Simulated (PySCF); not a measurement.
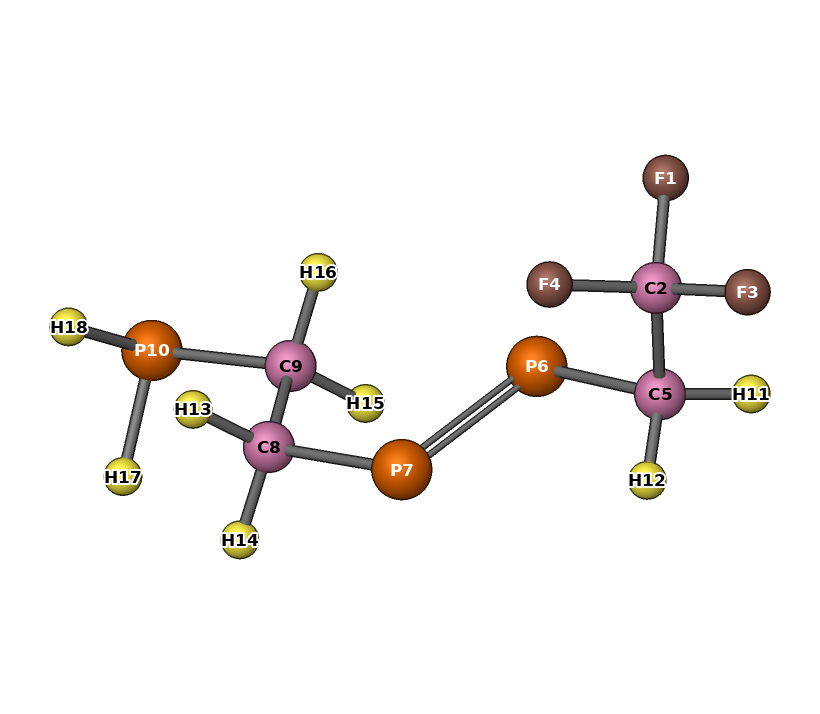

The questions are on IAO charges. Computed geometry: GFN2-xTB optimisation. No frequency run is at hand to confirm it as a minimum. Level of theory: PBE0/pcSseg-1, gas phase (PySCF 2.14.0).

Which atom carries the highest charge (most positive or least negative)?

Answer. C2 (0.81 e).

And the lowest?

Answer. C5 (−0.48 e).

List the IAO charges.

```csv
atom,value (e)
F1,−0.28
C2,0.81
F3,−0.28
F4,−0.29
C5,−0.48
P6,0.11
P7,0.16
C8,−0.43
C9,−0.43
P10,0.19
H11,0.18
H12,0.18
H13,0.16
H14,0.16
H15,0.15
H16,0.16
H17,−0.03
H18,−0.03
```

The geometry is semi-empirical. Around P such bond lengths and angles can be off by a tenth of an ångström or more and by several degrees, and values that hang on the shape move with them.

Timing: the PBE0/pcSseg-1 NMR shielding run behind this (18 atoms in its input) needed 61 s on one thread of Arm Neoverse V1, with a peak memory of 1 GiB. The host was shared with other jobs.
